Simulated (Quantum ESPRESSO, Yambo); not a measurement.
A series of runs on AlN (honeycomb monolayer).

The cell holds 2 atoms: 1 Al and 1 N. Cell: a = 3.127 Å, b = 3.127 Å, c = 14.000 Å, α = 90.0°, β = 90.0°, γ = 120.0°. Vacuum lies along c.

```
Al N
1.0
     3.12737    0.00000    0.00000
    -1.56368    2.70838    0.00000
     0.00000    0.00000   14.00000
Al N
1 1
Direct
  0.33333 0.66667 0.50000
  0.66667 0.33333 0.50000
```

The structure was relaxed with PBE. The runs that relaxed it are not among those shown.

Gaps on the mesh. One mesh (9×9×1), Godby-Needs plasmon pole, 59 bands in every cell; biaxial strain per length. Fractional positions are the same in all cells. Bindings count from the shifted direct gap of the exciton run. Program: Yambo 5.3.0.

| run | strain (%) | PBE gap (eV) | G0W0 gap (eV) |
| --- | --- | --- | --- |
| -2 % | -2 | 3.073 | 5.255 |
| -1 % | -1 | 2.993 | 5.151 |
| +0 % | 0 | 2.906 | 5.040 |
| +4 % | 4 | 2.487 | 4.508 |

**Question.** Fit the last column against the strain by a parabola and predict the withheld run, +1 % (strain = 1). How good is the prediction?

A parabola y = a + b x + c x² by least squares on 4 rows; the slopes between neighbouring rows, -0.1038, -0.1112 and -0.1330 eV per %, show how far the series bends.

G0W0: 5.040 −0.1160 x −0.0042 x² eV, with an r.m.s. residual of 0.000 eV. It predicts 4.919 eV; the run gave 4.920 eV, a miss of +0.001 eV, 0 % of the range of the series. The prediction is good.

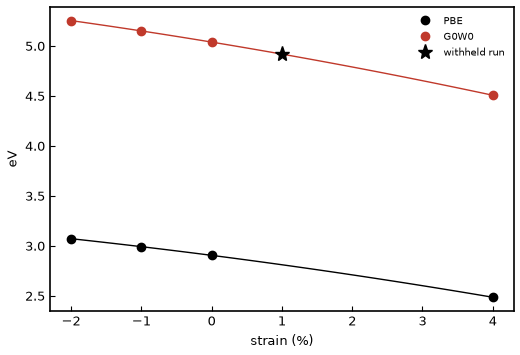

The fit and the withheld run.

At zero strain the slopes are −90 (PBE) and −116 (G0W0) meV per %.

Limits: not at the basis limit.

Wall times in the study that this comes from, which may hold more runs than are used here (PBE, AlN, 2 atoms, cutoff 72 Ry), on shared hosts:

| program | run | k-mesh | bands | hardware | runs | wall time |
| --- | --- | --- | --- | --- | --- | --- |
| Quantum ESPRESSO's pw.x | SCF | 12×12×1 | – | 8 MPI ranks of Intel Xeon 6975P-C (Granite Rapids) | 5 | 5.9 s to 4.8 min each |
| Quantum ESPRESSO's pw.x | states at fixed density | 9×9×1 | 59 | 8 MPI ranks of Intel Xeon 6975P-C (Granite Rapids) | 5 | 4.3 s to 2.3 min each |

Each time is that of one step. Some steps read the files of earlier runs, which need not all be listed here.

[Paths, hosts, dates, memory and timing lines, banners, echoed tables and standing remarks are left out of the program output.]

[Logs are printed without paths, hosts, clocks, repeated set-up lines and the standing remarks that a program may print on its own settings, such as how far it seeks lower states.]

[Runs of the session that timed out or met a known fault of the program may be left out.]

[Hosts, paths, dates, database ids (printed as entryN), source tags and the programs' standing remarks are cut or masked in the printed files.]

[This study's Quantum ESPRESSO runs used version 7.5.]
